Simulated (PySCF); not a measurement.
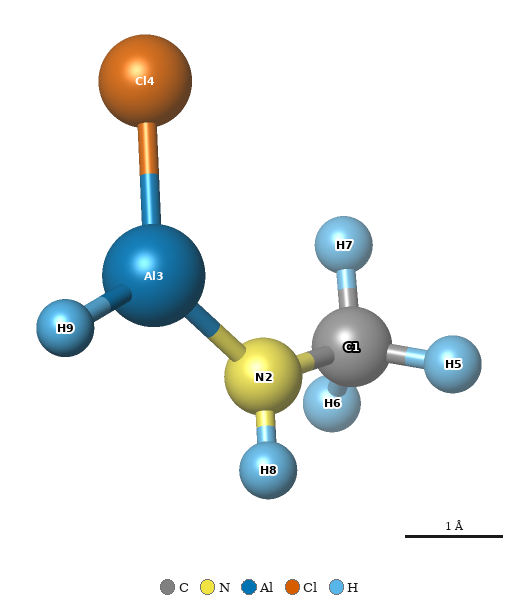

The structure as given in the input (ball-and-stick view, seen at a tilt; atoms are numbered from 1 in the order of the input). Sticks mark near contacts.

# Property calculation of CH$_{5}$AlClN

The run: property calculation of CH$_{5}$AlClN. Method and program: CCSD/6-31G*, RHF (PySCF 2.14.0).

The geometry comes from this level: PBE0-D4/def2-TZVP.

Input (job.py):
```python
import numpy
from pyscf import gto, scf, cc, lo

molecule = gto.M(
    atom='geometry.xyz',
    basis='6-31g*',
    max_memory=1860,
    spin=0,
    verbose=3,
)

calc0 = molecule.RHF()
calc0.conv_tol = 1e-10
calc0.kernel()
if not calc0.converged:
    calc0 = calc0.newton().run(calc0.mo_coeff, calc0.mo_occ)

mycc = cc.CCSD(calc0)
mycc.kernel()
energy = mycc.e_tot
print('E = %.10f Eh' % energy)
calc0.analyze()
quad = calc0.quad_moment()
occ = calc0.mo_coeff[:, calc0.mo_occ > 0]
iaos = lo.vec_lowdin(lo.iao.iao(molecule, occ), calc0.get_ovlp())
c = iaos.T @ calc0.get_ovlp() @ occ
pop_iao, q_iao = scf.hf.mulliken_pop(lo.iao.reference_mol(molecule), (c * calc0.mo_occ[calc0.mo_occ > 0]) @ c.T, numpy.eye(c.shape[0]), verbose=0)
print('IAO charges', numpy.round(q_iao, 4))
dm_corr = mycc.make_rdm1(ao_repr=True)
dip_corr = calc0.dip_moment(molecule, dm_corr)
```

File geometry.xyz:
```
9

C      0.028900     0.778500    -1.025000
N      0.123600    -0.496400    -0.343900
Al    -0.042100    -0.867100     1.366100
Cl    -0.436800     0.728800     2.673300
H      0.959000     1.039800    -1.542200
H     -0.780900     0.792500    -1.763200
H     -0.175600     1.570200    -0.301800
H      0.313300    -1.255600    -0.982100
H      0.099100    -2.337000     1.901900
```

Machine: 1 thread of Arm Neoverse V1, 24 GiB of memory available, shared host.

Launch command:
```bash
OMP_NUM_THREADS=1 python job.py
```

Output:
```
converged SCF energy = -796.706721535867
E(CCSD) = -797.2351298313639  E_corr = -0.528408295497057
E = -797.2351298314 Eh
**** MO energy ****
MO #1   energy= -104.791166096773  occ= 2
MO #2   energy= -58.4836471886892  occ= 2
MO #3   energy= -15.540862215556   occ= 2
MO #4   energy= -11.2488784700741  occ= 2
MO #5   energy= -10.5323842466428  occ= 2
MO #6   energy= -8.00016718570956  occ= 2
MO #7   energy= -7.99842822572209  occ= 2
MO #8   energy= -7.99824922304073  occ= 2
MO #9   energy= -4.9097251107631   occ= 2
MO #10  energy= -3.22471960147301  occ= 2
MO #11  energy= -3.22347671382534  occ= 2
MO #12  energy= -3.22192578922373  occ= 2
MO #13  energy= -1.15952079127155  occ= 2
MO #14  energy= -1.06885740261275  occ= 2
MO #15  energy= -0.895509085508864 occ= 2
MO #16  energy= -0.65947196303781  occ= 2
MO #17  energy= -0.595788497870319 occ= 2
MO #18  energy= -0.588543559294854 occ= 2
MO #19  energy= -0.545064725475148 occ= 2
MO #20  energy= -0.495629991859348 occ= 2
MO #21  energy= -0.475189689161668 occ= 2
MO #22  energy= -0.461665725849139 occ= 2
MO #23  energy= -0.443604489786981 occ= 2
MO #24  energy= -0.377658314644405 occ= 2
MO #25  energy= 0.0828328571318457 occ= 0
MO #26  energy= 0.120922115474399  occ= 0
MO #27  energy= 0.137450140027348  occ= 0
MO #28  energy= 0.191450515040547  occ= 0
MO #29  energy= 0.249425636627603  occ= 0
MO #30  energy= 0.289207146943558  occ= 0
MO #31  energy= 0.311994817823558  occ= 0
MO #32  energy= 0.319455539475279  occ= 0
MO #33  energy= 0.325287076587216  occ= 0
MO #34  energy= 0.338618400835502  occ= 0
MO #35  energy= 0.367247098269107  occ= 0
MO #36  energy= 0.423382151436642  occ= 0
MO #37  energy= 0.474508290121601  occ= 0
MO #38  energy= 0.552203242134931  occ= 0
MO #39  energy= 0.612610441822377  occ= 0
MO #40  energy= 0.692729544528909  occ= 0
MO #41  energy= 0.695322873611577  occ= 0
MO #42  energy= 0.708515040559299  occ= 0
MO #43  energy= 0.722376845174029  occ= 0
MO #44  energy= 0.768230817997895  occ= 0
MO #45  energy= 0.785872948505493  occ= 0
MO #46  energy= 0.811278811929526  occ= 0
MO #47  energy= 0.870469929604986  occ= 0
MO #48  energy= 0.909180122213169  occ= 0
MO #49  energy= 0.994254457281179  occ= 0
MO #50  energy= 1.07099394723037   occ= 0
MO #51  energy= 1.12063676199268   occ= 0
MO #52  energy= 1.15699111214286   occ= 0
MO #53  energy= 1.1669305937123    occ= 0
MO #54  energy= 1.17130225420119   occ= 0
MO #55  energy= 1.19491892376446   occ= 0
MO #56  energy= 1.22481583513219   occ= 0
MO #57  energy= 1.23738501813128   occ= 0
MO #58  energy= 1.2536399414367    occ= 0
MO #59  energy= 1.2661405061636    occ= 0
MO #60  energy= 1.30583750308007   occ= 0
MO #61  energy= 1.34272769077245   occ= 0
MO #62  energy= 1.50644389128105   occ= 0
MO #63  energy= 1.58596191128212   occ= 0
MO #64  energy= 1.68797387279384   occ= 0
MO #65  energy= 1.7850890811226    occ= 0
MO #66  energy= 2.077706448995     occ= 0
MO #67  energy= 2.2002413857085    occ= 0
MO #68  energy= 2.36742007233419   occ= 0
MO #69  energy= 2.44253532796162   occ= 0
MO #70  energy= 2.49055720066188   occ= 0
MO #71  energy= 2.6694435565757    occ= 0
MO #72  energy= 2.69412708851478   occ= 0
MO #73  energy= 2.81416134479138   occ= 0
MO #74  energy= 3.02444242914971   occ= 0
 ** Mulliken atomic charges  **
charge of    0C =     -0.13262
charge of    1N =     -0.62889
charge of    2Al =      0.83300
charge of    3Cl =     -0.37639
charge of    4H =      0.07986
charge of    5H =      0.07983
charge of    6H =      0.09366
charge of    7H =      0.21279
charge of    8H =     -0.16124
Dipole moment(X, Y, Z, Debye):  0.45805, -1.17477, -2.27356
Traceless quadrupole moment (Debye*A):

IAO charges [-0.2115 -0.7622  1.0229 -0.4098  0.1112  0.1111  0.1249  0.2501 -0.2368]
Dipole moment(X, Y, Z, Debye):  0.45134, -0.97634, -2.44258
```

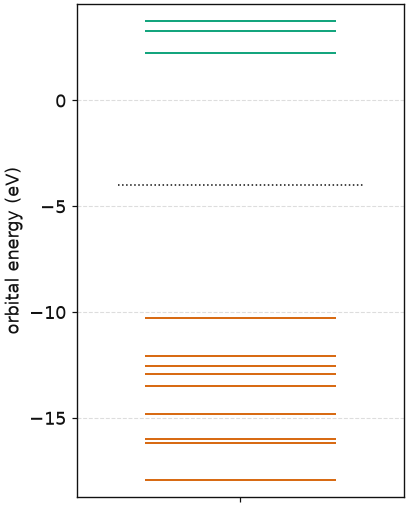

Orbital energies near the frontier (SCF reference); the dotted line parts filled from empty levels, and levels within 0.02 eV of each other stand side by side. Highest filled −10.28 eV, lowest empty 2.25 eV, 12.53 eV apart.

Summary:

- outcome: converged
- total energy: −797.235130 hartree
- SCF energy: −796.706722 hartree
- correlation energy: −0.528408 hartree
- basis functions: 74
- T1 diagnostic: 0.009
- HOMO of the SCF reference: −10.28 eV
- LUMO of the SCF reference: 2.25 eV
- wall time: 58 s
- peak memory: 0.47 GiB
